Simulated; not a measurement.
# Dielectric response of BeTe (110) films

How well do thin zincblende BeTe (110) films screen a perpendicular field?

Main program and level: unnamed code; plane-wave DFT, PBE, built-in PAW, in the first sound run; inputs show where later runs differ.

## (1) Set-up

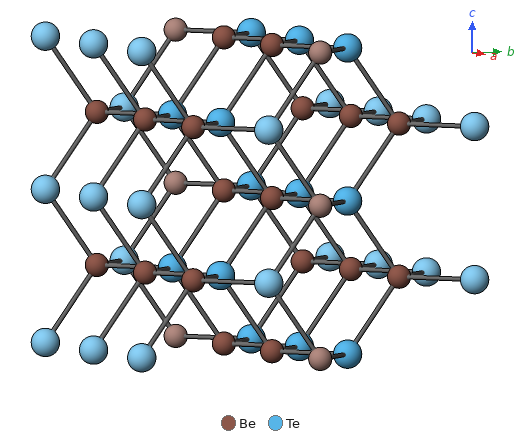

The cell as given, from the side, with the c axis up (beryllium brown, tellurium blue). 2×1×1 cells are drawn. Some periodic images of atoms are drawn too.

The cell holds 10 atoms: 5 Be and 5 Te. Cell: a = 3.981 Å, b = 5.630 Å, c = 25.962 Å, α = 90.0°, β = 90.0°, γ = 90.0°. It derives from BeTe (zincblende BeTe). Vacuum lies along c.

## (2) Relaxation, 10 atoms, units 5

The structure is relaxed first, because levels and dipoles at a surface follow the positions of the outer atoms.

The input, input.yaml:

```yaml
crystal:
  lattice:
    - [3.98101118, 0.0, 0.0]
    - [0.0, 5.63, 0.0]
    - [0.0, 0.0, 25.9620223562]
  atoms:
    - { symbol: Be, position: [0.5, 0.5, 0.3466602053] }
    - { symbol: Te, position: [0.0, 0.75, 0.3466602053] }
    - { symbol: Be, position: [0.0, 0.0, 0.4233301027] }
    - { symbol: Te, position: [0.5, 0.25, 0.4233301027] }
    - { symbol: Be, position: [0.5, 0.5, 0.5] }
    - { symbol: Te, position: [0.0, 0.75, 0.5] }
    - { symbol: Be, position: [0.0, 0.0, 0.5766698973] }
    - { symbol: Te, position: [0.5, 0.25, 0.5766698973] }
    - { symbol: Be, position: [0.5, 0.5, 0.6533397947] }
    - { symbol: Te, position: [0.0, 0.75, 0.6533397947] }
kpoints:
  mp_grid: { grid: [8, 6, 1] }
hamiltonian:
  xc: pbe
scf:
  occupations: { method: fixed }
  convergence: { dr2_threshold: 1.0e-09 }
efield:
  axis: 3
  dipole_correction: true
  ramp_position: 0.97
  ramp_width: 0.06
relax:
  f_tol: 0.003
  max_steps: 100
output:
  write_potential: true
  write_density: true
  volumetric_format: npy
```

Launch:

```console
dft run input.yaml --threads 4 --pin off --max-ram 8192MiB --backend cpu --events-out ev --progress --plain --runs-dir out
```

Numbers of over 12 decimals in the logs are rounded to 6 here.

The program printed:

```text
Engine: dft, aarch64-unknown-linux-gnu
Pseudopotentials: kind: paw
Pseudopotential: Be, paw, valence charge 2, recommended cutoff 420 eV (normal), Be.paw
Pseudopotential: Te, paw, valence charge 16, recommended cutoff 420 eV (normal), Te.paw
Functional definition: PBE
  parameter kappa = 0.804
  parameter beta = 0.066725
  exchange = pbe_x(kappa = kappa, mu = beta*pi^2/3)
  correlation = pbe_c(beta = beta)
Crystal: 10 atoms, lattice volume = 581.889 Å³
Basis set: ecut = 420 eV, 11417 PW (Γ), exchange–correlation on 54×80×360 points (8 copies of the dense FFT grid, shifted against one another)
Bands: 55, of which v1, the nominal top of the filled ones, is band 45 counted from 1 (44 counted from 0)
Symmetry: 2 space group operations
k-points: 20 of 48 (time reversal used)
Non-local potential: Be, projectors of the file, l = 0: 2, l = 1: 2, l = 2: 1
Non-local potential: Te, projectors of the file, l = 0: 2, l = 1: 2, l = 2: 2, l = 3: 2
PAW form: soft (Blöchl's): semilocal exchange-correlation on the pseudo side does not see the compensation charge
PAW one-centre angular grid: Be, 110 points (default); XC on 64 Gauss nodes
PAW one-centre angular grid: Te, 590 points (default); XC on 64 Gauss nodes
Initial density: superposition of atomic densities (neutral atoms: chi_scale 0, normalization atom), corrected by the library's trained network
Initial wavefunctions: pseudopotential atomic-orbital guess
Functional: x = pbe(κ = 0.804, μ = 0.219515), c = pbe(β = 0.066725)
SCF iter   1: F=—  HF=-35365.020412 eV  |F-HF|=—  |Δ(HF+E_count)|=         —  Δρ=1.12e-3  dr2=3.15e-2  ethr=1.77e-3  p=0.000 e·Å  D=3.73e-14 V/Å  ΔV_dip=-0.00 eV  dr2_dipole=3.36e-10  V_vac-E_F(+/−)=5.02/5.02 eV  ⟨swp⟩=6.0  Hψ=4103  notcnv=0  defer=154
efield: sawtooth ramp at fractional position 0.9700 (set: `efield.ramp_position`, or a place that a band, a saddle search or an elastic batch's reference lends), width 0.0600; the density the first Hamiltonian is built on has a dipole p = 0.000 e·Å; the dipole correction subtracts the counter field D = 3.73e-14 V/Å, which shifts the + side's vacuum level by -0.00 eV against the − side's; the planar-averaged density in the ramp window peaks in size at 1.1e-6 e/Å³
preconditioner: auto → Resta (q_TF=auto, 1.999 Å⁻¹)  ε∞=2.3  [insulator: Δε(μ)=1.663 eV  Ē_g=8.451 eV  n_scr=84 (ndim 8)  ℏωp=9.7 eV  f_vac=0.562  ε∞_Penn≈2.3  vacuum switching on, ρ_ref=5.2e-3 e/Å³]
SCF iter   2: F=—  HF=-35365.017576 eV  |F-HF|=—  |Δ(HF+E_count)|=   2.84e-3  Δρ=4.84e-4  dr2=3.87e-3  ethr=3.50e-5  p=0.000 e·Å  D=2.90e-6 V/Å  ΔV_dip=-0.00 eV  dr2_dipole=3.56e-10  V_vac-E_F(+/−)=4.89/4.89 eV  ⟨swp⟩=3.4  Hψ=1802  notcnv=0  defer=160
density mixer auto → msr1: gapped (density of states about μ 0.09 of a free-electron gas's, 84 screened modes)
SCF iter   3: F=—  HF=-35365.018071 eV  |F-HF|=—  |Δ(HF+E_count)|=   4.95e-4  Δρ=2.67e-4  dr2=7.85e-4  ethr=4.30e-6  p=0.000 e·Å  D=2.94e-8 V/Å  ΔV_dip=-0.00 eV  dr2_dipole=1.07e-13  V_vac-E_F(+/−)=4.91/4.91 eV  ⟨swp⟩=3.0  Hψ=1357  notcnv=0  defer=160
SCF iter   4: F=—  HF=-35365.018545 eV  |F-HF|=—  |Δ(HF+E_count)|=   4.74e-4  Δρ=1.35e-4  dr2=2.31e-4  ethr=8.73e-7  p=-0.000 e·Å  D=-7.96e-8 V/Å  ΔV_dip=0.00 eV  dr2_dipole=1.11e-13  V_vac-E_F(+/−)=4.89/4.89 eV  ⟨swp⟩=2.0  Hψ=1299  notcnv=0  defer=160
SCF iter   5: F=—  HF=-35365.018664 eV  |F-HF|=—  |Δ(HF+E_count)|=   1.19e-4  Δρ=3.83e-5  dr2=1.55e-5  ethr=2.56e-7  p=0.000 e·Å  D=1.75e-8 V/Å  ΔV_dip=-0.00 eV  dr2_dipole=1.81e-12  V_vac-E_F(+/−)=4.88/4.88 eV  ⟨swp⟩=2.0  Hψ=1411  notcnv=0  defer=159
SCF iter   6: F=—  HF=-35365.018678 eV  |F-HF|=—  |Δ(HF+E_count)|=   1.40e-5  Δρ=7.40e-6  dr2=6.53e-7  ethr=1.72e-8  p=-0.000 e·Å  D=-4.91e-7 V/Å  ΔV_dip=0.00 eV  dr2_dipole=2.53e-11  V_vac-E_F(+/−)=4.88/4.88 eV  ⟨swp⟩=2.0  Hψ=1421  notcnv=0  defer=145
SCF iter   7: F=—  HF=-35365.018693 eV  |F-HF|=—  |Δ(HF+E_count)|=   1.54e-5  Δρ=1.94e-6  dr2=3.58e-8  ethr=7.26e-10  p=0.000 e·Å  D=6.75e-7 V/Å  ΔV_dip=-0.00 eV  dr2_dipole=4.76e-11  V_vac-E_F(+/−)=4.88/4.88 eV  ⟨swp⟩=2.3  Hψ=1723  notcnv=0  defer=130
SCF iter   8: F=—  HF=-35365.018693 eV  |F-HF|=—  |Δ(HF+E_count)|=   3.98e-8  Δρ=5.64e-7  dr2=3.33e-9  ethr=3.97e-11  p=-0.000 e·Å  D=-1.37e-6 V/Å  ΔV_dip=0.00 eV  dr2_dipole=1.98e-10  V_vac-E_F(+/−)=4.88/4.88 eV  ⟨swp⟩=3.0  Hψ=2147  notcnv=0  defer=130
SCF iter   9: F=—  HF=-35365.018693 eV  |F-HF|=—  |Δ(HF+E_count)|=   4.76e-9  Δρ=2.15e-7  dr2=1.65e-9  ethr=1.11e-12  p=0.000 e·Å  D=2.55e-6 V/Å  ΔV_dip=-0.00 eV  dr2_dipole=7.06e-10  V_vac-E_F(+/−)=4.88/4.88 eV  ⟨swp⟩=9.3  Hψ=6085  notcnv=0
SCF iter  10: F=-35365.018693 eV  HF=-35365.018693 eV  |F-HF|=4.00e-10  |Δ(HF+E_count)|=  1.46e-11  Δρ=1.10e-7  dr2=4.64e-10  ethr=1.11e-12  p=-0.000 e·Å  D=-1.38e-6 V/Å  ΔV_dip=0.00 eV  dr2_dipole=2.09e-10  V_vac-E_F(+/−)=4.88/4.88 eV  ⟨swp⟩=9.4  Hψ=5993  notcnv=0
SCF 1 converged in 10 iterations: F = -35365.018693 eV  dr2 = 4.64e-10
  greatest PAW one-centre occupation: 0.998 electrons in one spin orbital (limit 2), on the Te atom at site 5 (counted from 0), in its partial waves of l = 2
relax step   1: F+E_penalty+E_count = -35365.01869342 eV  Δ(F+E_penalty+E_count) = +0.000e0 eV  max|allowed force component| = 1.247e0 eV/Å  Δτ_max = 0.0000 Å  (10 SCF iters, accepted)
Initial density: handed on by an earlier stage of this run
Initial wavefunctions: those handed on with the density
iter 1 solved again at ethr=1.02e-4 eV; its pass at ethr=3.10e-3 eV (dr2=9.14e-2 eV) is discarded
SCF iter   1: F=—  HF=-35365.687869 eV  |F-HF|=—  |Δ(HF+E_count)|=         —  Δρ=3.24e-3  dr2=9.17e-2  ethr=1.02e-4  p=-0.000 e·Å  D=-1.38e-6 V/Å  ΔV_dip=0.00 eV  dr2_dipole=1.33e-10  V_vac-E_F(+/−)=4.98/4.98 eV  ⟨swp⟩=1.9  Hψ=4270  notcnv=0  defer=158
efield: sawtooth ramp at fractional position 0.9700 (set: `efield.ramp_position`, or a place that a band, a saddle search or an elastic batch's reference lends), width 0.0600; the density the first Hamiltonian is built on has a dipole p = -0.000 e·Å; the dipole correction subtracts the counter field D = -1.38e-6 V/Å, which shifts the + side's vacuum level by +0.00 eV against the − side's; the planar-averaged density in the ramp window peaks in size at 4.6e-7 e/Å³
preconditioner: auto → Resta (q_TF=auto, 1.999 Å⁻¹)  ε∞=2.3  [insulator: Δε(μ)=1.933 eV  Ē_g=8.486 eV  n_scr=84 (ndim 8)  ℏωp=9.7 eV  f_vac=0.569  ε∞_Penn≈2.3  vacuum switching on, ρ_ref=5.2e-3 e/Å³]
[...]
greatest PAW one-centre occupation: 0.998 electrons in one spin orbital (limit 2), on the Te atom at site 3 (counted from 0), in its partial waves of l = 2
relax step   3: F+E_penalty+E_count = -35366.01717042 eV  Δ(F+E_penalty+E_count) = -2.801e-1 eV  max|allowed force component| = 2.759e-1 eV/Å  Δτ_max = 0.1984 Å  (10 SCF iters, accepted)
[...]
relax step   4: F+E_penalty+E_count = -35366.07357659 eV  Δ(F+E_penalty+E_count) = -5.641e-2 eV  max|allowed force component| = 6.744e-2 eV/Å  Δτ_max = 0.1490 Å  (10 SCF iters, accepted)
[...]
relax step   5: F+E_penalty+E_count = -35366.07444298 eV  Δ(F+E_penalty+E_count) = -8.664e-4 eV  max|allowed force component| = 4.200e-2 eV/Å  Δτ_max = 0.0233 Å  (7 SCF iters, accepted)
SCF iter   1: F=—  HF=-35366.074904 eV  |F-HF|=—  |Δ(HF+E_count)|=         —  Δρ=1.43e-4  dr2=1.28e-4  ethr=1.14e-6  p=0.000 e·Å  D=2.53e-8 V/Å  ΔV_dip=-0.00 eV  dr2_dipole=3.02e-14  V_vac-E_F(+/−)=5.25/5.25 eV  ⟨swp⟩=4.0  Hψ=2226  notcnv=0  defer=160
efield: sawtooth ramp at fractional position 0.9700 (set: `efield.ramp_position`, or a place that a band, a saddle search or an elastic batch's reference lends), width 0.0600; the density the first Hamiltonian is built on has a dipole p = 0.000 e·Å; the dipole correction subtracts the counter field D = 2.53e-8 V/Å, which shifts the + side's vacuum level by -0.00 eV against the − side's; the planar-averaged density in the ramp window peaks in size at 2.4e-6 e/Å³
preconditioner: auto → Resta (q_TF=auto, 1.999 Å⁻¹)  ε∞=2.3  [insulator: Δε(μ)=1.575 eV  Ē_g=8.516 eV  n_scr=84 (ndim 8)  ℏωp=9.7 eV  f_vac=0.569  ε∞_Penn≈2.3  vacuum switching on, ρ_ref=5.3e-3 e/Å³]
SCF iter   2: F=—  HF=-35366.074893 eV  |F-HF|=—  |Δ(HF+E_count)|=   1.12e-5  Δρ=7.25e-5  dr2=2.64e-5  ethr=1.42e-7  p=0.000 e·Å  D=5.18e-8 V/Å  ΔV_dip=-0.00 eV  dr2_dipole=6.14e-13  V_vac-E_F(+/−)=5.25/5.25 eV  ⟨swp⟩=2.1  Hψ=1630  notcnv=0  defer=157  κ⁻¹=1.0e0(r=1)
density mixer auto → broyden: gapped, where msr1 would fit the directions that read negative (density of states about μ 0.03 of a free-electron gas's, 84 screened modes)
SCF iter   3: F=—  HF=-35366.074896 eV  |F-HF|=—  |Δ(HF+E_count)|=   3.01e-6  Δρ=3.28e-5  dr2=5.17e-6  ethr=2.93e-8  p=-0.000 e·Å  D=-1.11e-7 V/Å  ΔV_dip=0.00 eV  dr2_dipole=9.14e-13  V_vac-E_F(+/−)=5.25/5.25 eV  ⟨swp⟩=2.0  Hψ=1339  notcnv=0  defer=122  κ⁻¹=2.0e-1(r=2)
SCF iter   4: F=—  HF=-35366.074911 eV  |F-HF|=—  |Δ(HF+E_count)|=   1.47e-5  Δρ=8.06e-6  dr2=3.57e-7  ethr=5.74e-9  p=0.000 e·Å  D=6.36e-8 V/Å  ΔV_dip=-0.00 eV  dr2_dipole=3.57e-13  V_vac-E_F(+/−)=5.25/5.25 eV  ⟨swp⟩=2.0  Hψ=1384  notcnv=0  defer=63  κ⁻¹=1.3e-2(r=3)
SCF iter   5: F=—  HF=-35366.074911 eV  |F-HF|=—  |Δ(HF+E_count)|=   2.47e-7  Δρ=2.65e-6  dr2=5.32e-8  ethr=3.97e-10  p=-0.000 e·Å  D=-5.62e-8 V/Å  ΔV_dip=0.00 eV  dr2_dipole=3.02e-13  V_vac-E_F(+/−)=5.25/5.25 eV  ⟨swp⟩=2.0  Hψ=1397  notcnv=0  defer=63  κ⁻¹=6.7e-4(r=4)
SCF iter   6: F=—  HF=-35366.074911 eV  |F-HF|=—  |Δ(HF+E_count)|=   4.32e-8  Δρ=5.44e-7  dr2=1.83e-9  ethr=5.91e-11  p=0.000 e·Å  D=1.11e-7 V/Å  ΔV_dip=-0.00 eV  dr2_dipole=1.06e-12  V_vac-E_F(+/−)=5.25/5.25 eV  ⟨swp⟩=2.0  Hψ=1439  notcnv=0  defer=63  κ⁻¹=2.9e-5(r=5)
SCF iter   7: F=-35366.074911 eV  HF=-35366.074911 eV  |F-HF|=4.95e-10  |Δ(HF+E_count)|=   3.29e-9  Δρ=2.21e-7  dr2=2.39e-10  ethr=1.11e-12  p=-0.000 e·Å  D=-1.41e-7 V/Å  ΔV_dip=0.00 eV  dr2_dipole=1.81e-12  V_vac-E_F(+/−)=5.25/5.25 eV  ⟨swp⟩=7.9  Hψ=5657  notcnv=0
SCF 6 converged in 7 iterations: F = -35366.074911 eV  dr2 = 2.39e-10
relax step   6: F+E_penalty+E_count = -35366.07491103 eV  Δ(F+E_penalty+E_count) = -4.680e-4 eV  max|allowed force component| = 2.552e-3 eV/Å  Δτ_max = 0.0104 Å  (7 SCF iters, accepted)
NSCF: frozen V_eff on 20 k-points
the band table was solved once a step of the walk had ended and its energy, with any forces and stress, was formed, with the checks that follow a solve (6315 applications of the Hamiltonian). They found nothing against the state; the energy, forces and stress were not computed again (output.eigenvalues in the input reference)
WARN: The output density's exchange-correlation potential varies sharply where the density is thin. Do not read a vacuum level from v_tot or v_xc, or from such a field of the output density. On a cell that repeats whose density bears no net charge and no dipole along the vacuum's axis use v_es (v_loc + v_h of the components); under efield.dipole_correction with no amplitude use v_es + v_field, which holds any externa [...]
SCF converged after 7 iterations
Stability not checked: this state was not tested for a lower state beside it, because the mixer in use, unlike msr1, does not test its closes by its own steps (another_mixer; see scf.mixing.algorithm and scf.lower_state_search)
Free energy (F): -35366.074911 eV
Harris-Foulkes:  -35366.074911 eV  (|F-HF|=4.95e-10)
Internal energy: -35366.074911 eV  (E = F + TS)
E sigma→0 (E₀):  -35366.074911 eV
Fermi energy:    -0.436270 eV
Dipole field:    D = 0.000001 V/Å  (p = 0.000003 e·Å, saw-weighted, corrected)
Work function:   Φ+ = 5.2488 eV   Φ− = 5.2488 eV
Levels:          The Fermi level and band energies are counted from a zero that moves with the ramp; work functions are not
--- Per-component energies (eV) ---
  E_band       = -2019.774708
  E_kinetic    = 993.881261
  E_local      = -60007.037469  (includes V_loc(G=0)·N_el)
  E_nonlocal   = -1525.251460
  E_hartree    = 30524.518545
  E_xc         = -714.211963
  E_vxc        = -616.955108  (∫ρ·V_xc dr)
  E_paw        = -23613.232697  (= ΣΔE_a)
  E_vpaw       = -1913.448070  (= ΣTr[D̂ρ^β])
  E_aug_tail   = -0.000970  (compensation charges beyond the density's cutoff)
  E_efield     = 0.000000  (sawtooth field / dipole correction)
  E_vefield    = 0.000000  (∫n·V_field dr)
  E_ewald      = 18975.259841
  E_smearing   = -0.000000  (= −TS)
  E_closure    = 0.000000  (closes the sum)
  Σ components = -35366.074911   (vs F -35366.074911, Δ=0.00e0)
--- Forces (eV/Å), atoms counted from 1 ---
  atom   1  Be     0.00000000    -0.00255057     0.00159380
  atom   2  Te     0.00000000     0.00055937    -0.00085465
  atom   3  Be     0.00000000     0.00063203    -0.00035407
  atom   4  Te     0.00000000    -0.00008990    -0.00169564
  atom   5  Be     0.00000000     0.00238694     0.00000056
  atom   6  Te     0.00000000     0.00052109    -0.00000085
  atom   7  Be     0.00000000     0.00063219     0.00035515
  atom   8  Te     0.00000000    -0.00009019     0.00169450
  atom   9  Be     0.00000000    -0.00254981    -0.00159337
  atom  10  Te     0.00000000     0.00055959     0.00085409
  max |Σ_I F_I| component: 1.07e-5 eV/Å
--- Band table (eV; the first three rows and the last of 20) ---
  k-point 0: bands = [... 41 lower, -1.0976, -0.8401, -0.8319, -0.4363, 1.8577, 2.5747, 2.5802, 3.1205, ... 6 higher]
  k-point 1: bands = [... 41 lower, -1.0849, -0.9525, -0.9175, -0.6943, 1.9236, 2.6305, 2.7073, 2.9996, ... 6 higher]
  k-point 2: bands = [... 41 lower, -1.2827, -1.2559, -1.2425, -0.9263, 2.0533, 2.5909, 2.8030, 3.1637, ... 6 higher]
  k-point 19: bands = [... 41 lower, -2.1286, -1.9125, -1.2937, -1.2696, 1.9684, 2.5776, 3.3739, 3.4862, ... 6 higher]
--- Relaxed structure (6 steps of the walk, 6 accepted, 0 SCFs on fresh bases) ---
  F+E_penalty+E_count = -35366.07491103 eV   max|allowed force component| = 2.552e-3 eV/Å
  atoms:
    - { symbol: Be, position: [0.5, 0.553620, 0.363952] }
    - { symbol: Te, position: [0.0, 0.752583, 0.339145] }
    - { symbol: Be, position: [0.0, -0.021294, 0.420419] }
    - { symbol: Te, position: [0.5, 0.231040, 0.422848] }
    - { symbol: Be, position: [0.5, 0.482266, 0.500000] }
    - { symbol: Te, position: [0.0, 0.735836, 0.500000] }
    - { symbol: Be, position: [0.0, -0.021294, 0.579581] }
    - { symbol: Te, position: [0.5, 0.231040, 0.577152] }
    - { symbol: Be, position: [0.5, 0.553620, 0.636048] }
    - { symbol: Te, position: [0.0, 0.752583, 0.660855] }
```

Elapsed: 74 s, on 4 threads of Arm Neoverse V2, shared host; peak memory 1.2 GiB; 4.9 min of CPU time.

The steps of the relaxation:

| step | energy less that of the first step (eV) | largest force component (eV/Å) |
| --- | --- | --- |
| 1 | 0.0000 | 1.2475 |
| 2 | -0.7183 | 0.6782 |
| 3 | -0.9985 | 0.2759 |
| 4 | -1.0549 | 0.0674 |
| 5 | -1.0557 | 0.0420 |
| 6 | -1.0562 | 0.0026 |

Forces are held to the 2 operations that the run works with; a distortion that breaks them can't arise in this run.

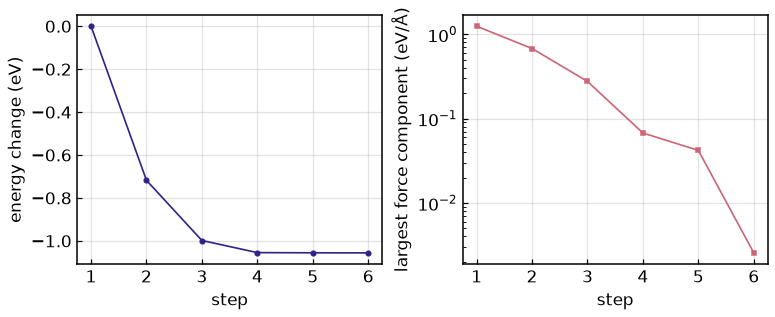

Energy and largest force along the relaxation.

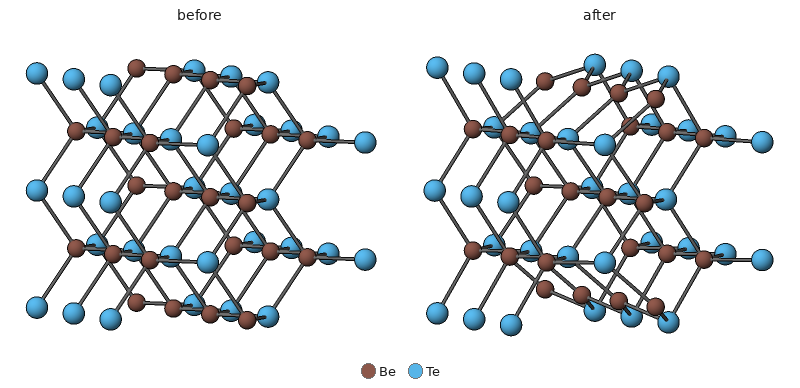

The structure before and after the relaxation, drawn at the same scale.

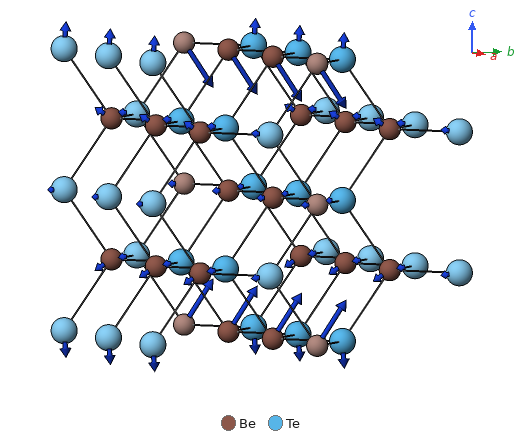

Displacements in the relaxation, exaggerated; the longest in the cell stands for 0.54 Å. 2×1×1 cells are drawn. Some periodic images of atoms are drawn too.

The atoms that moved most (Å):

| atom | dx | dy | dz | length |
| --- | --- | --- | --- | --- |
| Be9 | 0.000 | 0.302 | -0.449 | 0.541 |
| Be1 | 0.000 | 0.302 | 0.449 | 0.541 |
| Te2 | 0.000 | 0.015 | -0.195 | 0.196 |
| Te10 | 0.000 | 0.015 | 0.195 | 0.196 |
| Be3 | 0.000 | -0.120 | -0.076 | 0.142 |
| Be7 | 0.000 | -0.120 | 0.076 | 0.142 |
| Te4 | 0.000 | -0.107 | -0.013 | 0.107 |
| Te8 | 0.000 | -0.107 | 0.013 | 0.107 |

Numbers from this step:

```yaml
gap_on_the_k_mesh: 1.573 eV
dipole_along_the_normal: 2.95e-6 e·Å
ionisation_energy_upper_face: 5.249 eV
electron_affinity_upper_face: 3.676 eV
```

Running mean over 1.991 Å of the planar mean; the ramp of the sawtooth is left out. Electron's electrostatic potential energy less the highest filled level against z:

| z (Å) | electron's electrostatic potential energy less the highest filled level (eV) |
| --- | --- |
| 4 | 5.25 |
| 6 | 5.21 |
| 8 | 2.67 |
| 10 | -1.50 |
| 12 | -0.844 |
| 14 | -0.845 |
| 16 | -1.48 |
| 18 | 2.76 |
| 20 | 5.21 |
| 22 | 5.25 |

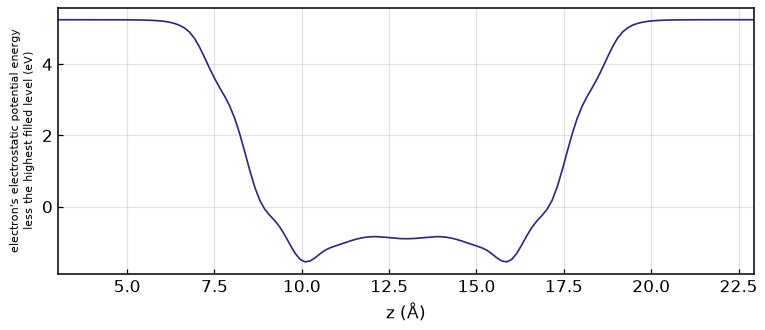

Electron's electrostatic potential energy less the highest filled level, plotted against z.

The relaxation took 6 steps and lowered the energy by 1.1 eV; the largest force on the free atoms ends at 0.0026 eV/Å.

The gap is 1.57 eV, with the valence edge 5.25 eV and the conduction edge 3.68 eV under the upper vacuum level.

[end of part 1 of 5]

[Logs are printed without paths, hosts, clocks, repeated set-up lines and the standing remarks that a program may print on its own settings, such as how far it seeks lower states.]

[Hosts, paths, dates, database ids (printed as entryN), source tags and the programs' standing remarks are cut or masked in the printed files.]

[Maps of the electrostatic potential energy from the program leave out the sawtooth potential of an applied field or a dipole correction, so their vacuum need not be flat; planar profiles and work functions include it.]
